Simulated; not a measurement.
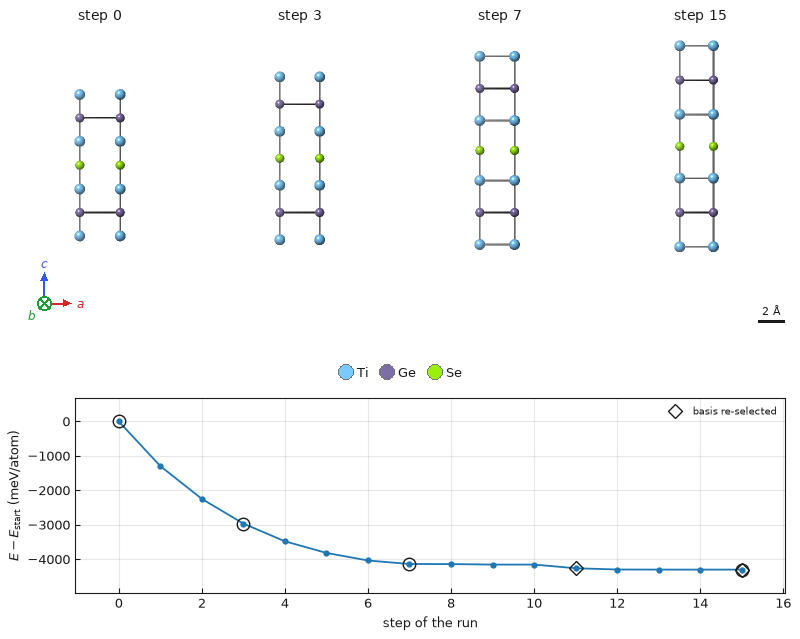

Frames of a relaxation of crystalline Ti2GeSe (a generated structure, set up in P6/mmm) (coarse preliminary run), marked on the history of the run. Style: ball-and-stick. Shown: the cell of the calculation, along the b axis.

Level of theory: DFT PBE, scalar-relativistic, plane waves, PAW.

The input:
```yaml
crystal:
  lattice:
    - [3.59001651, 0.0, 0.0]
    - [-1.79500825, 3.1090455, 0.0]
    - [0.0, 0.0, 7.27418582]
  atoms:
    - { symbol: Ti, position: [0.0, 0.0, 0.75209579], spin: 1.0 }
    - { symbol: Ti, position: [0.0, 0.0, 0.24790421], spin: 1.0 }
    - { symbol: Ge, position: [0.0, 0.0, 0.0] }
    - { symbol: Se, position: [0.0, 0.0, 0.5] }
basis:
  ecutwfc: 420
kpoints:
  mp_grid: { grid: [6, 6, 4] }
hamiltonian:
  xc: pbe
scf:
  occupations: { method: gaussian, width: 0.1 }
  lower_state_search: "off"
output:
  forces: true
  stress: true
  eigenvalues: true
  populations: true
magnetization:
  spin_polarized: true
relax:
  adjacent_minimum: "off"
  f_tol: 0.04
  max_steps: 70
  cell: { stress_tol: 0.4 }
```

Launched with:
```bash
dft run input.yaml --threads 1 --pin off --max-ram 2560MiB --backend cpu --events-out ev --progress --plain --runs-dir out
```

Question: Describe the path.

Answer: The energy falls by 4299 meV per atom in 13 accepted moves (15 points after the start). The largest force component goes from 0.18 to 0.03 eV/Å. The pressure goes from 75.80 to 0.02 GPa. The SCF was repeated twice at an unchanged geometry on a basis and grid sized afresh for the cell, which shifted the energy by 106 meV per atom at most. The largest moves relative to the cell, 0.12 Å, are those of Ti1 and Ti2. Ti2 goes along +c. Ge and Se stay in place. The volume changes by −3.0 %, with a = b 3.590 → 2.989 Å (−16.8 %), c 7.274 → 10.186 Å (+40.0 %). Some distances before and after: Ti1–Ge3 1.803 → 2.641 Å, Ti1–Se4 1.834 → 2.452 Å, Se4–Se4 3.590 → 2.989 Å, Ti1–Ti1 3.590 → 2.989 Å. The space group stays P6/mmm (No. 191). The program noted that the starting moments weren't kept. The run may lie on a higher electronic state than the lowest, so the end point isn't shown to be the ground-state structure. From step 0 to 3: Ti atoms move most (0.03 Å), volume +11.8 %, energy −2963 meV per atom. From step 3 to 7: Ti atoms move most (0.07 Å), volume −12.9 %, energy −1173 meV per atom. From step 7 to 15: volume −0.3 %, energy −163 meV per atom.

The PBE cell relaxation behind this (4 atoms in its input) took 3.9 min of wall time on one thread of Arm Neoverse V1, with a peak memory of 0.45 GiB. The host was shared, so the time is rough. The program was a development build.
